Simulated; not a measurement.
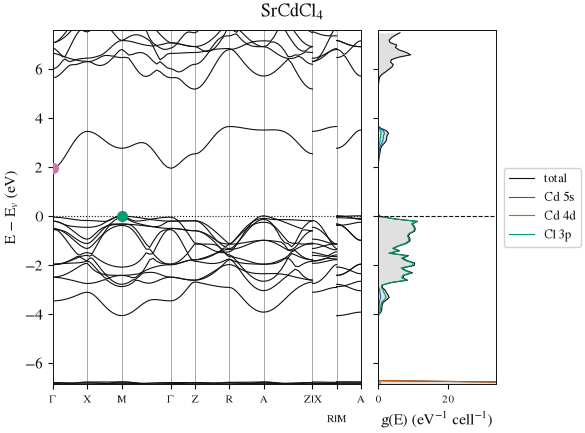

What does this figure show?

Band structure and density of states of SrCdCl$_{4}$, space group P4/mmm (No. 123), 6 atoms in the cell. Computed with an electronic-structure code: DFT PBE, scalar-relativistic, plane waves, PAW, no spin polarisation, 6×6×4 k mesh, 420 eV cutoff. Energies are counted from the top of the valence band. The partial curves are projected on Löwdin-orthogonalised atomic shells; they sum to less than the total at higher energies, where shells without a projector contribute.

The material is gapped. The gap along this path is 1.94 eV, from the valence-band top at M to the conduction-band bottom at Γ; the smallest direct gap, at Γ, is only slightly larger at 2.00 eV. The top valence level at M is a single band, not degenerate (spin aside). The next level lies only 0.03 eV lower. The top valence band spans 1.1 eV and the lowest conduction band 1.7 eV. The direct gaps are 3.50 eV at A, 2.76 eV at M and 2.00 eV at Γ.

The structure is an invented one, so it need not be a known or stable phase.

The PBE single point behind this (6 atoms in its input) took 61 s of wall time on one thread of Arm Neoverse V2, with a peak memory of 0.7 GiB. Command: `dft run input.yaml --threads 1 --pin off --max-ram 2048MiB --backend cpu --events-out ev --progress --plain --runs-dir out`. The host was shared with other jobs. The program was a development build.
